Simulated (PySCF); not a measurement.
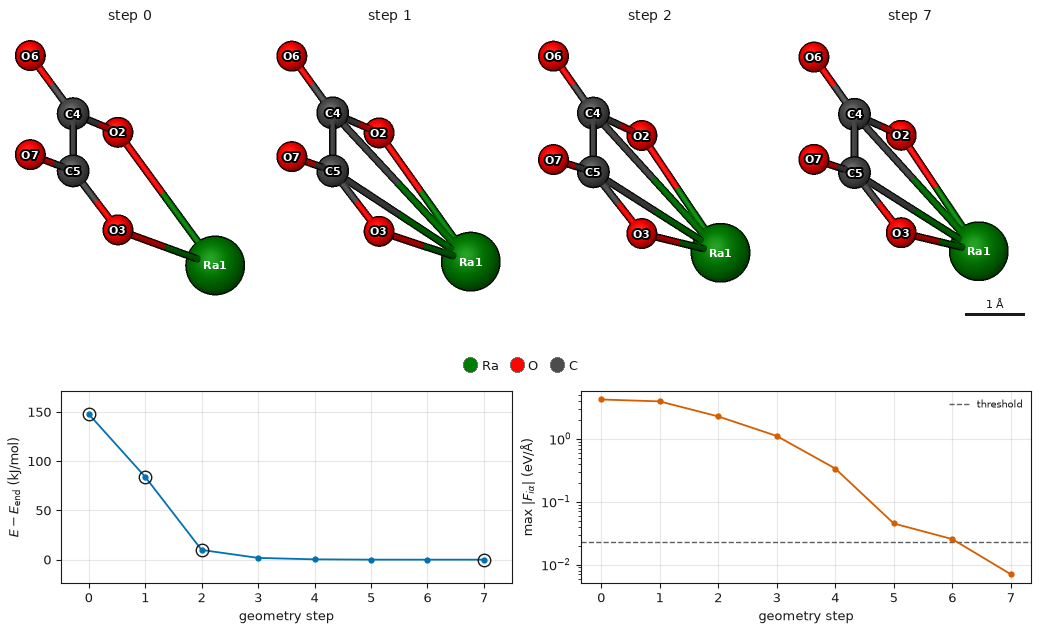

Frames of a relaxation of RaC2O4, marked on the history of the run. The picture is a ball-and-stick view, seen from a free direction.

Theory: RKS PBE0, Ra CRENBL with ECP78, O def2-SVP, C def2-SVP; non-relativistic Hamiltonian with scalar-relativistic core potentials; density fitting (PySCF).

Input file:
```
mol = gto.M(atom='''
Ra     0.00000     0.00000    -1.01702
O      1.33000    -0.00000     1.48098
O     -1.33000     0.00000     1.48098
C      0.78000    -0.00000     2.63098
C     -0.78000     0.00000     2.63098
O      1.35000    -0.00000     3.73098
O     -1.35000     0.00000     3.73098''',
    basis={'Ra': 'CRENBL', 'O': 'def2-SVP', 'C': 'def2-SVP'},
    ecp={'Ra': 'CRENBL'},
    charge=0, spin=0)
mf = dft.RKS(mol, xc='PBE0')
mf.grids.atom_grid = (50, 194)  # f atoms: at least (60, 302), unpruned
mf = mf.density_fit()  # Ra AutoAux, O def2-universal-JKFIT, C def2-universal-JKFIT
mf.conv_tol = 1e-08; mf.max_cycle = 55
mf.kernel(dm0)
# quasi-Newton relaxation in Cartesian coordinates to a largest gradient under 0.00045 Eh/bohr, steps kept in the point group
```

Command:
```bash
OMP_NUM_THREADS=2 python run.py
```

**What happens along the run?**

Over 7 geometry steps the energy falls by 147.9 kJ/mol. Largest force component: 4.2 eV/Å at the start, 0.007 eV/Å at the end. The atom that moves furthest after the best rigid fit is Ra1 (0.42 Å). By element the largest moves are Ra 0.42 Å, O 0.10 Å, C 0.04 Å. Some distances before and after: Ra1–C4 3.730 → 3.289 Å, Ra1–O2 2.830 → 2.393 Å, O2–C4 1.275 → 1.314 Å, C4–O6 1.239 → 1.203 Å. Among the angles between lasting bonds that change: O2–Ra1–O3 56.1° → 67.4°, Ra1–O3–C5 126.4° → 122.3°, C4–C5–O7 117.4° → 120.0°. The run took 37 s on 2 threads of Arm Neoverse V1, on a shared host, peak memory 0.81 GiB. From step 0 to 1: Ra1 moves most (0.11 Å), energy −63.7 kJ/mol. From step 1 to 2: Ra1 moves most (0.26 Å), energy −74.3 kJ/mol. From step 2 to 7: Ra1 moves most (0.05 Å), energy −9.88 kJ/mol.

```tsv
step	E − E(0), kJ/mol	largest force component, eV/Å
0	0.00	4.2220
1	-63.75	3.9381
2	-138.03	2.2719
3	-146.11	1.1104
4	-147.58	0.3370
5	-147.89	0.0450
6	-147.91	0.0254
7	-147.91	0.0070
```
